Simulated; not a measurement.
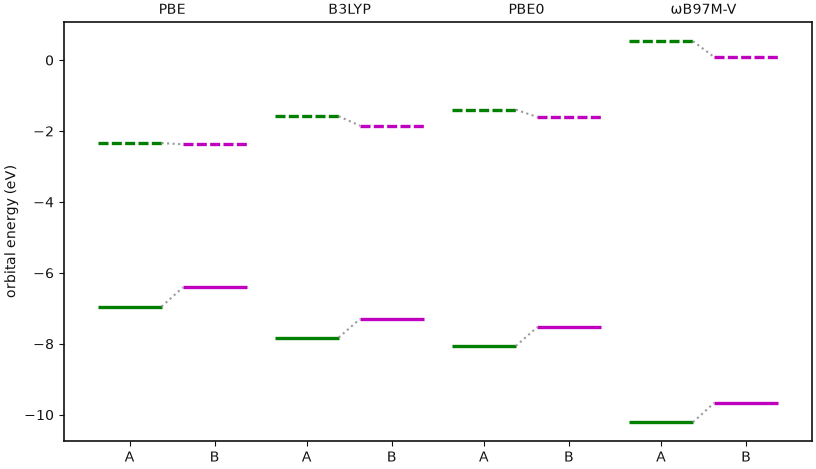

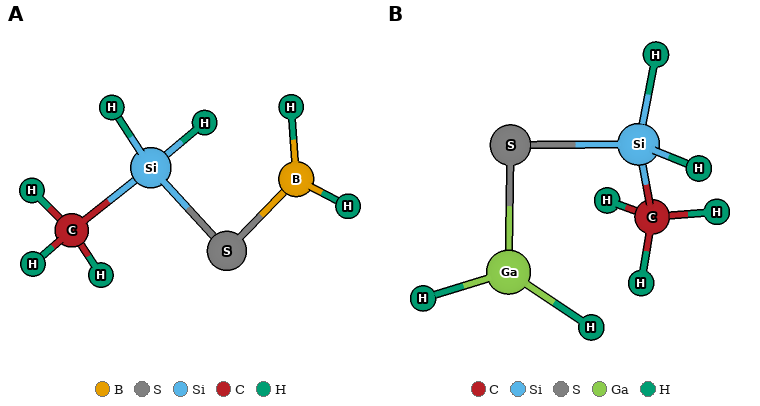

One change: A, CH₇BSSi (SMILES BS[SiH2]C), becomes B, CH₇GaSSi (SMILES C[SiH2][S][GaH2]). BH₂ on S is replaced by GaH₂. HOMO (solid) and LUMO (dashed) computed in def2-TZVPP at PBE0-D4/def2-TZVP geometries, both minima by their frequencies, gas phase. Empty levels above zero depend strongly on the basis.

Question: What does the change do to HOMO and LUMO?

Answer: PBE: the HOMO rises by 0.54 eV, the LUMO falls by 0.03 eV, and the separation goes from 4.61 to 4.04 eV. B3LYP: the HOMO rises by 0.53 eV, the LUMO falls by 0.27 eV, and the separation goes from 6.24 to 5.45 eV. PBE0: the HOMO rises by 0.53 eV, the LUMO falls by 0.21 eV, and the separation goes from 6.67 to 5.93 eV. ωB97M-V: the HOMO rises by 0.55 eV, the LUMO falls by 0.45 eV, and the separation goes from 10.74 to 9.75 eV.

Question: Do the functionals agree on the effect?

Answer: They agree on the direction for both levels; the HOMO shift lies between 0.53 and 0.55 eV and the LUMO shift between −0.45 and −0.03 eV, while the separations themselves differ by up to 6.1 eV between functionals.

Note: one conformer of each flexible molecule.
